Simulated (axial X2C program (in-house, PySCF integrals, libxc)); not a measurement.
**Relativistic diatomic calculation, with input and output: TeRh**

TeRh, single determinant with Ω = 7/2. Level asked for: PBE0, two-component X2C with atomic mean-field Coulomb and Gaunt terms, Te dyall-cv3z, Rh dyall-cv3z (cores contracted) (axial X2C program (in-house, PySCF integrals, libxc)).

## The input
```
{"zs": [52, 45], "q": 0, "bas": ["dyall-cv3z", "dyall-cv3z"], "levels": ["PBE0", "HF", "PBE"], "cc": true, "r0": 2.38, "thr": -1.0, "nmax": 90, "npts": 10, "nst": 2, "ntry": 6}
```

The line is the task of a batch: nuclear charges, charge, bases, the levels to run, a first guess of the distance and further settings. This report covers PBE0 with spin-orbit coupling. The log is that of the reference distance 2.402 Å.

Hardware: 1 thread of Arm Neoverse V1, 24 GiB of memory available, shared host.

Launched within a batch (the task file carries these settings):
```bash
python <driver script> task.json out
```

## The program's output
```
two-component X2C + atomic mean field  PBE0
basis functions 274  fitting functions 1301  grid points 5801
iter        total energy     max residual
   1     -11570.438307051     1.18e+01
   2     -11571.980649732     7.88e-01
   3     -11572.018915094     2.26e-01
   4     -11572.024154997     5.51e-01
   5     -11572.062552116     9.26e-02
   6     -11572.069110714     8.01e-02
   7     -11572.071441211     3.85e-02
   8     -11572.071689489     4.74e-03
   9     -11572.071706526     2.39e-03
  10     -11572.071709532     9.33e-04
  11     -11572.071711094     6.46e-04
  12     -11572.071712503     3.58e-04
  13     -11572.071712995     3.25e-04
  14     -11572.071713152     1.03e-04
  15     -11572.071713202     6.64e-05
  16     -11572.071713214     4.20e-05
  17     -11572.071713217     2.18e-05
  18     -11572.071713218     1.23e-05
converged
one-electron -16934.60437687  Coulomb 5170.33277029  exact exchange -78.02742410  xc functional -238.82268092  nuclear repulsion 515.51818216  atomic mean-field constant -6.46818377
```

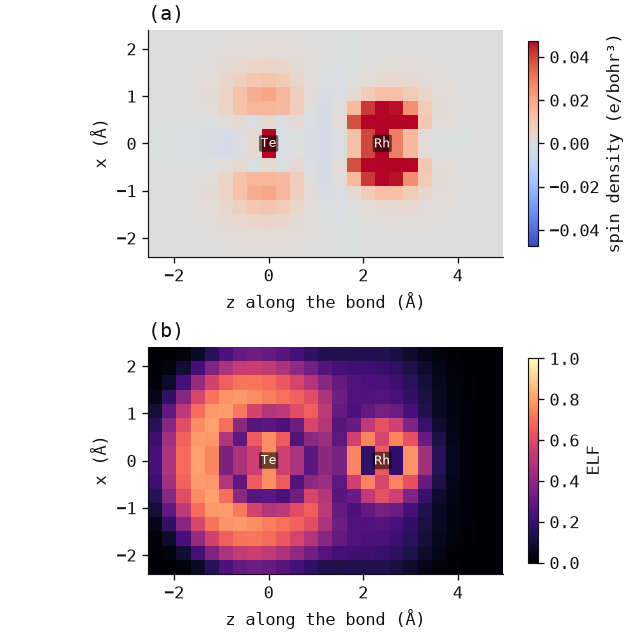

**Figure 1.** (a) spin density; (b) electron localisation function, in a plane that holds the axis, at 2.40 Å, on points 0.3 Å apart (one half computed, the other mirrored); the structure near the nuclei is finer than these points.

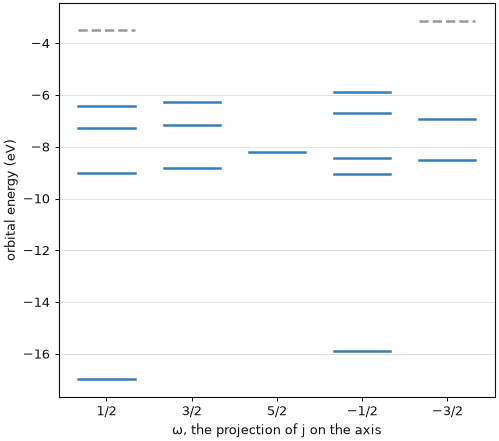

**Figure 2.** Orbital energies near the frontier at 2.40 Å, filled (solid) and empty (dashed). The highest filled spinor (−1/2; 36 % Rh d, 34 % Te p) lies at −5.87 eV, the lowest empty one (1/2; 51 % Te p, 37 % Rh d) at −3.50 eV.

## Outcome

- outcome: not converged in a step after the SCF shown
- wall time: 25 s
- peak memory: 1.1 GiB

## What went wrong

The SCF whose log is shown converged, but a later step did not. The run therefore gave no full result.
